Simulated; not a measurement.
# KAl3H9: from a guess to a relaxed structure, part 2 of 4

Where does this trial cell of KAl3H9 go when cell and atoms are let free, and does the end survive a random kick?

DFT PBE, scalar-relativistic, plane waves, PAW. Earlier steps stand in the parts before.

### Step 3. Rough relaxation on the coarse mesh

File input.yaml:

```yaml
crystal:
  lattice:
    - [3.39024241, 0.0, 0.0]
    - [0.0, 6.91307148, 0.0]
    - [0.0, 0.0, 5.70142849]
  atoms:
    - { symbol: K, position: [0.5, 0.5, 0.5] }
    - { symbol: Al, position: [0.0, 0.25585448, 0.0] }
    - { symbol: Al, position: [0.0, 0.74414552, 0.0] }
    - { symbol: Al, position: [0.0, 0.0, 0.5] }
    - { symbol: H, position: [0.5, 0.23530932, 0.02136614] }
    - { symbol: H, position: [0.0, 0.0, 0.97048514] }
    - { symbol: H, position: [0.0, 0.5, 0.0272653] }
    - { symbol: H, position: [0.0, 0.11581351, 0.27867434] }
    - { symbol: H, position: [0.0, 0.12863062, 0.80752135] }
    - { symbol: H, position: [0.5, 0.76469068, 0.02136614] }
    - { symbol: H, position: [0.0, 0.88418649, 0.27867434] }
    - { symbol: H, position: [0.0, 0.87136938, 0.80752135] }
    - { symbol: H, position: [0.5, 0.0, 0.43861188] }
basis:
  ecutwfc: 420
kpoints:
  mp_grid: { grid: [6, 4, 4] }
hamiltonian:
  xc: pbe
scf:
  occupations: { method: gaussian, width: 0.1 }
  lower_state_search: "off"
output:
  forces: true
  stress: true
  eigenvalues: true
relax:
  adjacent_minimum: "off"
  f_tol: 0.04
  max_steps: 70
  cell: { stress_tol: 0.4 }
```

On the command line:

```
$ dft run input.yaml --threads 1 --pin off --max-ram 2560MiB --backend cpu --events-out ev --progress --plain --runs-dir out
```

What it wrote:

```text
Warning: RAYON_NUM_THREADS=1 ignored (pool sized by the plan → 1); use --threads N
Engine: dft, aarch64-unknown-linux-gnu
Pseudopotentials: kind: paw
Pseudopotential: K, paw, valence charge 9, recommended cutoff 420 eV (normal), K.paw
Pseudopotential: Al, paw, valence charge 3, recommended cutoff 420 eV (normal), Al.paw
Pseudopotential: H, paw, valence charge 1, recommended cutoff 420 eV (normal), H.paw
Functional definition: PBE
  parameter kappa = 0.804
  parameter beta = 0.06672455060314922
  exchange = pbe_x(kappa = kappa, mu = beta*pi^2/3)
  correlation = pbe_c(beta = beta)
Crystal: 13 atoms, lattice volume = 133.624 Å³
Basis set: ecut = 420 eV, 2599 PW (Γ), exchange–correlation on 48×96×80 points (8 copies of the dense FFT grid, shifted against one another)
Bands: 27, of which v1, the nominal top of the filled ones, is band 14 counted from 1 (13 counted from 0)
Symmetry: 4 space group operations
Space group: Pmm2 (ITA 25), of the structure as read, at distance tolerance 5.1e-5 Å
k-points: 36 of 96 (time reversal used)
Non-local potential: K, projectors of the file, l = 0: 3, l = 1: 2, l = 2: 2
Non-local potential: Al, projectors of the file, l = 0: 2, l = 1: 2, l = 2: 1
Non-local potential: H, projectors of the file, l = 0: 2, l = 1: 1
PAW form: soft (Blöchl's): semilocal exchange-correlation on the pseudo side does not see the compensation charge
PAW one-centre angular grid: K, 110 points (default); XC on 64 Gauss nodes
PAW one-centre angular grid: Al, 110 points (default); XC on 64 Gauss nodes
PAW one-centre angular grid: H, 110 points (default); XC on 64 Gauss nodes
Initial density: superposition of atomic densities (neutral atoms: chi_scale 0, normalization atom), corrected by the library's trained network
Initial wavefunctions: pseudopotential atomic-orbital guess
Functional: x = pbe(κ = 0.804, μ = 0.2195149727645171), c = pbe(β = 0.06672455060314922)
SCF iter   1: F=—  HF=-3287.710052 eV  |F-HF|=—  |Δ(HF+E_count)|=         —  Δρ=7.36e-3  dr2=1.22e-1  ethr=1.77e-3  ⟨swp⟩=8.4  Hψ=6192  notcnv=0  defer=32
preconditioner: auto → Kerker (q_TF=auto, 2.090 Å⁻¹)  [metal: Δε(μ)=0.020 eV  Ē_g=9.892 eV  σ=0.100 eV  W_gap=0.11  n_scr=16 (ndim 8)  ℏωp=14.0 eV  f_vac=0.000  D(μ)=2.87/eV (n_scr^D=12)]
SCF iter   2: F=—  HF=-3287.688952 eV  |F-HF|=—  |Δ(HF+E_count)|=   2.11e-2  Δρ=3.97e-3  dr2=4.32e-2  ethr=4.52e-4  ⟨swp⟩=1.0  Hψ=1260  notcnv=0  defer=43
SCF iter   3: F=—  HF=-3287.679251 eV  |F-HF|=—  |Δ(HF+E_count)|=   9.70e-3  Δρ=9.19e-4  dr2=2.11e-3  ethr=1.60e-4  ⟨swp⟩=2.1  Hψ=935  notcnv=0  defer=43
SCF iter   4: F=—  HF=-3287.679431 eV  |F-HF|=—  |Δ(HF+E_count)|=   1.80e-4  Δρ=2.69e-4  dr2=1.75e-4  ethr=7.82e-6  ⟨swp⟩=2.4  Hψ=1013  notcnv=0  defer=43
SCF iter   5: F=—  HF=-3287.679493 eV  |F-HF|=—  |Δ(HF+E_count)|=   6.19e-5  Δρ=9.93e-5  dr2=3.39e-5  ethr=6.47e-7  ⟨swp⟩=2.3  Hψ=1124  notcnv=0  defer=43
SCF iter   6: F=—  HF=-3287.679689 eV  |F-HF|=—  |Δ(HF+E_count)|=   1.96e-4  Δρ=3.22e-5  dr2=5.05e-6  ethr=1.26e-7  ⟨swp⟩=2.2  Hψ=1211  notcnv=0  defer=146
SCF iter   7: F=—  HF=-3287.679689 eV  |F-HF|=—  |Δ(HF+E_count)|=   9.27e-8  Δρ=1.09e-5  dr2=7.46e-7  ethr=1.87e-8  ⟨swp⟩=2.2  Hψ=1147  notcnv=0  defer=153
SCF iter   8: F=-3287.679688 eV  HF=-3287.679688 eV  |F-HF|=3.47e-9  |Δ(HF+E_count)|=   7.67e-8  Δρ=3.32e-6  dr2=3.13e-8  ethr=3.70e-10  ⟨swp⟩=8.5  Hψ=5261  notcnv=0
SCF 1 converged in 8 iterations: F = -3287.679688 eV  dr2 = 3.13e-8
relax step   1: F+E_penalty+E_count = -3287.67968849 eV  Δ(F+E_penalty+E_count) = +0.000e0 eV  max|allowed force component| = 4.711e0 eV/Å  Δτ_max = 0.0000 Å  P = +12.919 GPa  Ω = 133.624 Å³  (8 SCF iters, dr2 threshold 1.00e-7 eV, accepted)
Crystal: 13 atoms, lattice volume = 142.451 Å³
Basis set: ecut = 420 eV, 2787 PW (Γ), exchange–correlation on 48×96×80 points (8 copies of the dense FFT grid, shifted against one another)
Initial density: handed on by an earlier stage of this run
Initial wavefunctions: those handed on with the density
iter 1 solved again at ethr=1.59e-3 eV; its pass at ethr=3.10e-3 eV (dr2=4.28e-1 eV) is discarded
SCF iter   1: F=—  HF=-3290.547332 eV  |F-HF|=—  |Δ(HF+E_count)|=         —  Δρ=1.96e-2  dr2=4.29e-1  ethr=1.59e-3  ⟨swp⟩=1.8  Hψ=6259  notcnv=0
preconditioner: auto → Kerker (q_TF=auto, 2.068 Å⁻¹)  [metal: Δε(μ)=0.067 eV  Ē_g=9.534 eV  σ=0.100 eV  W_gap=0.36  n_scr=16 (ndim 8)  ℏωp=13.6 eV  f_vac=0.002  D(μ)=1.69/eV (n_scr^D=8)]
SCF iter   2: F=—  HF=-3290.465465 eV  |F-HF|=—  |Δ(HF+E_count)|=   8.19e-2  Δρ=1.09e-2  dr2=1.43e-1  ethr=1.59e-3  ⟨swp⟩=1.0  Hψ=972  notcnv=0
SCF iter   3: F=—  HF=-3290.430829 eV  |F-HF|=—  |Δ(HF+E_count)|=   3.46e-2  Δρ=1.01e-3  dr2=3.20e-3  ethr=5.28e-4  ⟨swp⟩=2.8  Hψ=1748  notcnv=0
SCF iter   4: F=—  HF=-3290.431574 eV  |F-HF|=—  |Δ(HF+E_count)|=   7.45e-4  Δρ=3.27e-4  dr2=7.06e-4  ethr=1.19e-5  ⟨swp⟩=2.2  Hψ=1245  notcnv=0
SCF iter   5: F=—  HF=-3290.431426 eV  |F-HF|=—  |Δ(HF+E_count)|=   1.48e-4  Δρ=1.08e-4  dr2=5.02e-5  ethr=2.62e-6  ⟨swp⟩=2.3  Hψ=1244  notcnv=0
SCF iter   6: F=—  HF=-3290.431428 eV  |F-HF|=—  |Δ(HF+E_count)|=   1.68e-6  Δρ=2.66e-5  dr2=2.70e-6  ethr=1.86e-7  ⟨swp⟩=2.2  Hψ=1231  notcnv=0
SCF iter   7: F=-3290.431428 eV  HF=-3290.431428 eV  |F-HF|=3.28e-8  |Δ(HF+E_count)|=   6.07e-7  Δρ=8.93e-6  dr2=2.34e-7  ethr=4.81e-9  ⟨swp⟩=7.5  Hψ=4691  notcnv=0
SCF 2 converged in 7 iterations: F = -3290.431428 eV  dr2 = 2.34e-7
relax step   2: F+E_penalty+E_count = -3290.43142849 eV  Δ(F+E_penalty+E_count) = -2.752e0 eV  max|allowed force component| = 2.838e0 eV/Å  Δτ_max = 0.1945 Å  P = +5.643 GPa  Ω = 142.451 Å³  energy of the carried Pulay correction = -8.770e-3 eV  (7 SCF iters, dr2 threshold 1.30e-6 eV, accepted)
Crystal: 13 atoms, lattice volume = 147.552 Å³
Basis set: ecut = 420 eV, 2899 PW (Γ), exchange–correlation on 48×96×80 points (8 copies of the dense FFT grid, shifted against one another)
iter 1 solved again at ethr=1.06e-3 eV; its pass at ethr=3.10e-3 eV (dr2=2.86e-1 eV) is discarded
SCF iter   1: F=—  HF=-3292.088029 eV  |F-HF|=—  |Δ(HF+E_count)|=         —  Δρ=1.51e-2  dr2=2.86e-1  ethr=1.06e-3  ⟨swp⟩=1.7  Hψ=6264  notcnv=0
preconditioner: auto → Kerker (q_TF=auto, 2.056 Å⁻¹)  [metal: Δε(μ)=0.064 eV  Ē_g=9.471 eV  σ=0.100 eV  W_gap=0.32  n_scr=16 (ndim 8)  ℏωp=13.3 eV  f_vac=0.001  D(μ)=0.95/eV (n_scr^D=4)]
SCF iter   2: F=—  HF=-3292.036281 eV  |F-HF|=—  |Δ(HF+E_count)|=   5.17e-2  Δρ=8.47e-3  dr2=9.93e-2  ethr=1.06e-3  ⟨swp⟩=1.0  Hψ=972  notcnv=0
SCF iter   3: F=—  HF=-3292.009577 eV  |F-HF|=—  |Δ(HF+E_count)|=   2.67e-2  Δρ=6.82e-4  dr2=1.03e-3  ethr=3.68e-4  ⟨swp⟩=2.2  Hψ=1542  notcnv=0
SCF iter   4: F=—  HF=-3292.009948 eV  |F-HF|=—  |Δ(HF+E_count)|=   3.70e-4  Δρ=1.84e-4  dr2=1.43e-4  ethr=3.81e-6  ⟨swp⟩=2.4  Hψ=1301  notcnv=0
SCF iter   5: F=—  HF=-3292.009990 eV  |F-HF|=—  |Δ(HF+E_count)|=   4.25e-5  Δρ=5.92e-5  dr2=1.48e-5  ethr=5.30e-7  ⟨swp⟩=2.2  Hψ=1280  notcnv=0
SCF iter   6: F=—  HF=-3292.009995 eV  |F-HF|=—  |Δ(HF+E_count)|=   4.92e-6  Δρ=1.62e-5  dr2=1.49e-6  ethr=5.47e-8  ⟨swp⟩=2.3  Hψ=1333  notcnv=0
SCF iter   7: F=-3292.009995 eV  HF=-3292.009995 eV  |F-HF|=4.90e-8  |Δ(HF+E_count)|=   1.49e-7  Δρ=5.59e-6  dr2=1.52e-7  ethr=4.81e-9  ⟨swp⟩=6.9  Hψ=4430  notcnv=0
SCF 3 converged in 7 iterations: F = -3292.009995 eV  dr2 = 1.52e-7
relax step   3: F+E_penalty+E_count = -3292.00999527 eV  Δ(F+E_penalty+E_count) = -1.579e0 eV  max|allowed force component| = 1.297e0 eV/Å  Δτ_max = 0.1949 Å  P = +2.152 GPa  Ω = 147.552 Å³  energy of the carried Pulay correction = -1.359e-2 eV  (7 SCF iters, dr2 threshold 1.30e-6 eV, accepted)
[... from here on, the SCF cycles and remarks between the steps are left out ...]
relax step   4: F+E_penalty+E_count = -3292.75320817 eV  Δ(F+E_penalty+E_count) = -7.432e-1 eV  max|allowed force component| = 5.891e-1 eV/Å  Δτ_max = 0.1949 Å  P = +0.337 GPa  Ω = 149.917 Å³  energy of the carried Pulay correction = -1.576e-2 eV  (7 SCF iters, dr2 threshold 1.30e-6 eV, accepted)
relax step   5: F+E_penalty+E_count = -3293.03475551 eV  Δ(F+E_penalty+E_count) = -2.815e-1 eV  max|allowed force component| = 2.907e-1 eV/Å  Δτ_max = 0.1950 Å  P = -0.637 GPa  Ω = 148.656 Å³  energy of the carried Pulay correction = -1.461e-2 eV  (7 SCF iters, dr2 threshold 1.30e-6 eV, accepted)
relax step   6: F+E_penalty+E_count = -3293.12961580 eV  Δ(F+E_penalty+E_count) = -9.486e-2 eV  max|allowed force component| = 1.559e-1 eV/Å  Δτ_max = 0.1166 Å  P = +0.461 GPa  Ω = 143.442 Å³  energy of the carried Pulay correction = -9.719e-3 eV  (6 SCF iters, dr2 threshold 1.30e-6 eV, accepted)
relax step   7: F+E_penalty+E_count = -3293.16319406 eV  Δ(F+E_penalty+E_count) = -3.358e-2 eV  max|allowed force component| = 8.742e-2 eV/Å  Δτ_max = 0.1028 Å  P = -0.267 GPa  Ω = 144.190 Å³  energy of the carried Pulay correction = -1.043e-2 eV  (5 SCF iters, dr2 threshold 1.30e-6 eV, accepted)
relax step   8: F+E_penalty+E_count = -3293.17096070 eV  Δ(F+E_penalty+E_count) = -7.767e-3 eV  max|allowed force component| = 6.340e-2 eV/Å  Δτ_max = 0.0393 Å  P = -0.025 GPa  Ω = 143.074 Å³  energy of the carried Pulay correction = -9.368e-3 eV  (5 SCF iters, dr2 threshold 1.30e-6 eV, accepted)
relax step   9: F+E_penalty+E_count = -3293.18475150 eV  Δ(F+E_penalty+E_count) = -1.379e-2 eV  max|allowed force component| = 8.096e-2 eV/Å  Δτ_max = 0.0622 Å  P = +0.011 GPa  Ω = 142.502 Å³  energy of the carried Pulay correction = -8.818e-3 eV  (7 SCF iters, dr2 threshold 2.51e-7 eV, accepted)
relax step  10: F+E_penalty+E_count = -3293.24282259 eV  Δ(F+E_penalty+E_count) = -5.807e-2 eV  max|allowed force component| = 1.446e-1 eV/Å  Δτ_max = 0.1837 Å  P = -0.102 GPa  Ω = 141.186 Å³  energy of the carried Pulay correction = -7.547e-3 eV  (7 SCF iters, dr2 threshold 4.10e-7 eV, accepted)
relax step  11: F+E_penalty+E_count = -3293.26547942 eV  Δ(F+E_penalty+E_count) = -2.266e-2 eV  max|allowed force component| = 1.022e-1 eV/Å  Δτ_max = 0.0503 Å  P = -0.148 GPa  Ω = 141.224 Å³  energy of the carried Pulay correction = -7.584e-3 eV  (6 SCF iters, dr2 threshold 1.30e-6 eV, accepted)
relax step  12: F+E_penalty+E_count = -3293.28578516 eV  Δ(F+E_penalty+E_count) = -2.031e-2 eV  max|allowed force component| = 1.232e-1 eV/Å  Δτ_max = 0.1985 Å  P = -0.058 GPa  Ω = 139.254 Å³  energy of the carried Pulay correction = -5.659e-3 eV  (7 SCF iters, dr2 threshold 6.52e-7 eV, accepted)
relax step  13: F+E_penalty+E_count = -3293.28940485 eV  Δ(F+E_penalty+E_count) = -3.620e-3 eV  max|allowed force component| = 1.109e-1 eV/Å  Δτ_max = 0.1237 Å  P = +0.085 GPa  Ω = 139.663 Å³  energy of the carried Pulay correction = -6.061e-3 eV  (6 SCF iters, dr2 threshold 9.48e-7 eV, accepted)
relax step  14: F+E_penalty+E_count = -3293.29676418 eV  Δ(F+E_penalty+E_count) = -7.359e-3 eV  max|allowed force component| = 2.363e-2 eV/Å  Δτ_max = 0.0706 Å  P = -0.048 GPa  Ω = 139.681 Å³  energy of the carried Pulay correction = -6.079e-3 eV  (6 SCF iters, dr2 threshold 7.68e-7 eV, accepted)
Initial wavefunctions: pseudopotential atomic-orbital guess (no wavefunctions were taken with the density)
iter 1 solved again at ethr=4.25e-7 eV; its pass at ethr=3.10e-3 eV (dr2=1.15e-4 eV) is discarded
SCF iter   1: F=—  HF=-3293.303814 eV  |F-HF|=—  |Δ(HF+E_count)|=         —  Δρ=3.44e-4  dr2=9.14e-6  ethr=4.25e-7  ⟨swp⟩=2.6  Hψ=8005  notcnv=0
preconditioner: auto → Kerker (q_TF=auto, 2.075 Å⁻¹)  [metal: Δε(μ)=0.071 eV  Ē_g=9.909 eV  σ=0.100 eV  W_gap=0.34  n_scr=20 (ndim 8)  ℏωp=13.7 eV  f_vac=0.000  D(μ)=0.74/eV (n_scr^D=2)]
SCF iter   2: F=—  HF=-3293.305141 eV  |F-HF|=—  |Δ(HF+E_count)|=   1.33e-3  Δρ=1.77e-4  dr2=2.46e-6  ethr=3.39e-8  ⟨swp⟩=2.0  Hψ=1316  notcnv=0
SCF iter   3: F=—  HF=-3293.305722 eV  |F-HF|=—  |Δ(HF+E_count)|=   5.80e-4  Δρ=4.44e-6  dr2=1.43e-8  ethr=9.10e-9  ⟨swp⟩=2.0  Hψ=1316  notcnv=0
SCF iter   4: F=-3293.305722 eV  HF=-3293.305722 eV  |F-HF|=2.21e-8  |Δ(HF+E_count)|=   1.55e-8  Δρ=1.63e-6  dr2=5.30e-9  ethr=3.08e-11  ⟨swp⟩=6.5  Hψ=3652  notcnv=0
SCF 15 converged in 4 iterations: F = -3293.305722 eV  dr2 = 5.30e-9
relax step  15: F+E_penalty+E_count = -3293.30572160 eV  Δ(F+E_penalty+E_count) = -8.957e-3 eV  max|allowed force component| = 2.351e-2 eV/Å  Δτ_max = 0.0000 Å  P = +0.001 GPa  Ω = 139.681 Å³  stress off target by 6.20e-2 GPa  SCF on the basis re-selected at this cell (its energy is not comparable with the rows above)  (4 SCF iters)
basis re-selected at this cell: Δ(F+E_penalty+E_count) = -8.957e-3 eV, ΔP = +0.049 GPa vs the last step (what re-selecting the basis moved, of the pressure what is left beyond the Pulay correction that the steps carried, after the strain that the cell walked since its last selection, with what the two solves' SCF thresholds leave and, on support functions, any second-order correction that the steps lacked; it is no measure of the basis error at this ecutwfc). This SCF's stress stands 6.20e-2 GPa from its target on what of the cell is left free (relax.cell.stress_tol is 4.00e-1 GPa) and its largest allowed force component is 2.35e-2 eV/Å (relax.f_tol is 4.00e-2 eV/Å): within both
SCF converged after 4 iterations
Free energy (F): -3293.305722 eV
Harris-Foulkes:  -3293.305722 eV  (|F-HF|=2.21e-8)
Internal energy: -3293.302005 eV  (E = F + TS)
E sigma→0 (E₀):  -3293.303863 eV
Entropy (-TS):   -0.003716 eV (-0.286 meV/atom)
Fermi energy:    4.697094 eV
--- Per-component energies (eV) ---
  E_band       = -143.448715
  E_kinetic    = 447.111266
  E_local      = -778.977116  (includes V_loc(G=0)·N_el)
  E_nonlocal   = 56.171569
  E_hartree    = 267.151291
  E_xc         = -335.682137
  E_vxc        = -356.724579  (∫ρ·V_xc dr)
  E_paw        = -2188.187808  (= ΣΔE_a)
  E_vpaw       = -45.321801  (= ΣTr[D̂ρ^β])
  E_aug_tail   = -0.011045  (compensation charges beyond the density's cutoff)
  E_ewald      = -760.878025
  E_smearing   = -0.003716  (= −TS)
  E_closure    = 0.000000  (closes the sum)
  Σ components = -3293.305722   (vs F -3293.305722, Δ=0.00e0)
--- Forces (eV/Å), atoms counted from 1 ---
  atom   1  K     -0.00000000     0.00000000    -0.01532881
  atom   2  Al    -0.00000000     0.01811899     0.01453389
  atom   3  Al    -0.00000000    -0.01811899     0.01453389
  atom   4  Al     0.00000000     0.00000000    -0.02217481
  atom   5  H     -0.00000000     0.00102710    -0.00311370
  atom   6  H      0.00000000    -0.00000000     0.00513482
  atom   7  H      0.00000000    -0.00000000    -0.00158645
  atom   8  H      0.00000000    -0.02350919     0.00076127
  atom   9  H     -0.00000000     0.00646650     0.01073523
  atom  10  H      0.00000000    -0.00102710    -0.00311370
  atom  11  H     -0.00000000     0.02350919     0.00076127
  atom  12  H     -0.00000000    -0.00646650     0.01073523
  atom  13  H     -0.00000000    -0.00000000    -0.01189213
  max |Σ_I F_I| component: 1.40e-5 eV/Å
--- Stress (GPa, compression-positive) ---
        0.052157      -0.000000      -0.000000
       -0.000000      -0.061984      -0.000000
       -0.000000      -0.000000       0.013145
  P = ⅓ Tr σ = 0.0011 GPa (0.011 kbar)
--- Band table (eV; the first three rows and the last of 36) ---
  k-point 0: bands = ["-27.3377", "-10.8630", "-10.8549", "-10.6575", "-6.3190", "-3.7953", "-3.3691", "-2.1815", "-1.3053", "-0.2823", "0.4840", "0.9051", "1.5421", "6.0821", "6.8021", "7.1953", "7.3763", "8.1574", "8.5965", "8.9864", "9.0628", "9.7446", "9.9537", "10.2778", "10.7143", "10.8606", "11.3361"]
  k-point 1: bands = ["-27.3377", "-10.8652", "-10.8612", "-10.6573", "-6.0978", "-4.0403", "-3.6955", "-2.2661", "-1.1203", "-0.4575", "0.7956", "1.4604", "1.6065", "6.0962", "6.9400", "7.2825", "7.5913", "7.9648", "8.0177", "8.4956", "8.7365", "9.3246", "10.2335", "10.4243", "10.8940", "11.0103", "11.0449"]
  k-point 2: bands = ["-27.3376", "-10.8754", "-10.8594", "-10.6572", "-5.7256", "-4.7401", "-3.5717", "-2.1743", "-1.6077", "-0.1727", "1.1501", "1.5508", "2.0938", "6.3171", "6.6455", "7.1477", "7.4266", "7.7870", "8.0421", "8.0572", "8.9242", "9.0264", "9.6754", "10.4249", "10.4627", "11.0706", "11.3634"]
  k-point 35: bands = ["-27.2952", "-11.1294", "-10.7799", "-10.7778", "-3.8291", "-3.2101", "-2.9914", "-1.6995", "-1.4601", "-1.3659", "-1.2926", "0.9031", "1.1136", "4.6978", "5.5515", "5.7399", "6.5950", "7.3986", "7.5532", "7.6254", "8.4709", "8.4819", "9.3089", "9.6118", "9.9672", "10.6210", "11.3909"]
--- Relaxed structure (14 steps of the walk, 14 accepted, 1 SCFs on fresh bases) ---
  F+E_penalty+E_count = -3293.30572160 eV   max|allowed force component| = 2.351e-2 eV/Å   (the final SCF, on the basis selected at the relaxed cell)
  cell:  # Å, volume = 139.6813 Å³
    - [3.562680761126196, 0.0, 0.0]
    - [0.0, 6.77722728906098, 0.0]
    - [0.0, 0.0, 5.785080435003581]
  atoms:
    - { symbol: K, position: [0.5, 0.5000000000000001, 0.4675907687204489] }
    - { symbol: Al, position: [-2.2173567217427682e-35, 0.24640161418767945, 0.0030559714004296024] }
    - { symbol: Al, position: [-2.2617379956190667e-35, 0.7535983858123207, 0.0030559714004296] }
    - { symbol: Al, position: [-8.415372315775093e-36, 8.300118860425479e-19, 0.5347731908245871] }
    - { symbol: H, position: [0.5, 0.2507779148998506, 0.01752558064898618] }
    - { symbol: H, position: [-8.415372315775093e-36, 8.300118860425479e-19, 0.917768454698403] }
    - { symbol: H, position: [-8.415372315775093e-36, 0.5000000000000001, 0.09083184588360321] }
    - { symbol: H, position: [-8.415372315775093e-36, 0.18748626022554896, 0.3038151891988513] }
    - { symbol: H, position: [-8.415372315775096e-36, 0.28257511337453184, 0.7111243544524762] }
    - { symbol: H, position: [0.5, 0.7492220851001496, 0.01752558064898618] }
    - { symbol: H, position: [-1.1078248748353013e-35, 0.8125137397744512, 0.3038151891988513] }
    - { symbol: H, position: [-6.862027730104641e-36, 0.7174248866254684, 0.7111243544524762] }
    - { symbol: H, position: [0.5, 8.300118860425479e-19, 0.569479528471472] }
```

Run time: 2.4 min. Hardware: 1 thread of Arm Neoverse V2, shared host; peak memory 0.39 GiB.

Step by step:

```csv
step,energy from step 1 (eV/cell),largest force component (eV/Å),pressure (GPa),volume (Å³)
1,0.0000,4.7112,12.92,133.62
2,-2.7517,2.8377,5.64,142.45
3,-4.3303,1.2972,2.15,147.55
4,-5.0735,0.5891,0.34,149.92
5,-5.3551,0.2907,-0.64,148.66
6,-5.4499,0.1559,0.46,143.44
7,-5.4835,0.0874,-0.27,144.19
8,-5.4913,0.0634,-0.03,143.07
9,-5.5051,0.0810,0.01,142.50
10,-5.5631,0.1446,-0.10,141.19
11,-5.5858,0.1022,-0.15,141.22
12,-5.6061,0.1232,-0.06,139.25
13,-5.6097,0.1109,0.09,139.66
14,-5.6171,0.0236,-0.05,139.68
15,-5.6260,0.0235,0.00,139.68
```

Step 1 is the start. Step 15 repeats the geometry before it on a plane-wave basis chosen anew for that cell, so its energy need not be comparable with the rows above.

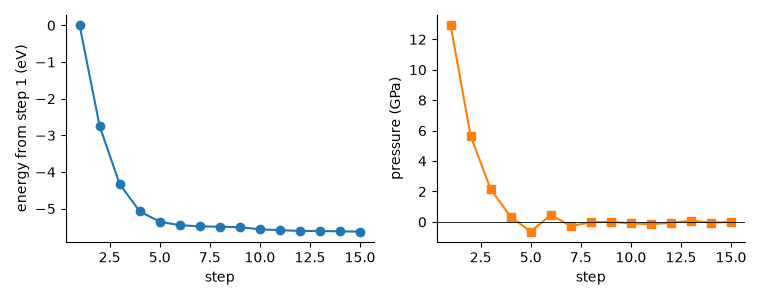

Energy and pressure along the relaxation.

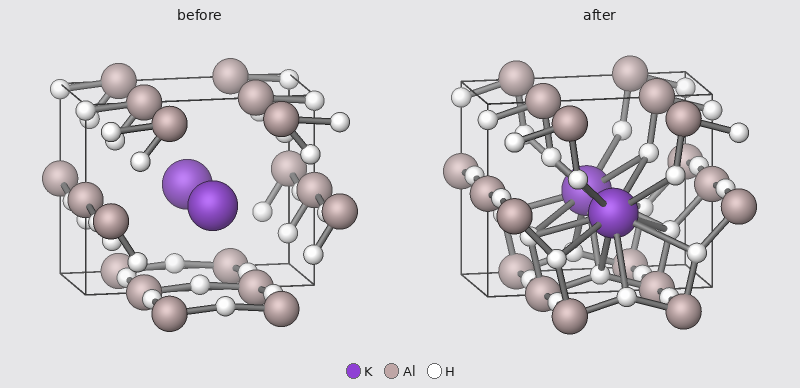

Before and after, at one scale.

|  | before | after | change |
| --- | --- | --- | --- |
| a (Å) | 3.390 | 3.563 | +5.1 % |
| b (Å) | 6.913 | 6.777 | -2.0 % |
| c (Å) | 5.701 | 5.785 | +1.5 % |
| volume (Å³/atom) | 10.28 | 10.74 | +4.5 % |
| shortest distance (Å) | 1.286 | 1.707 | +32.7 % |
| space group (0.01 Å) | Pmm2 | Pmm2 | same |

Forces and stress were held to the start's 4 operations: a distortion of lower symmetry was not tested.

(Continued in part 3 of 4.)
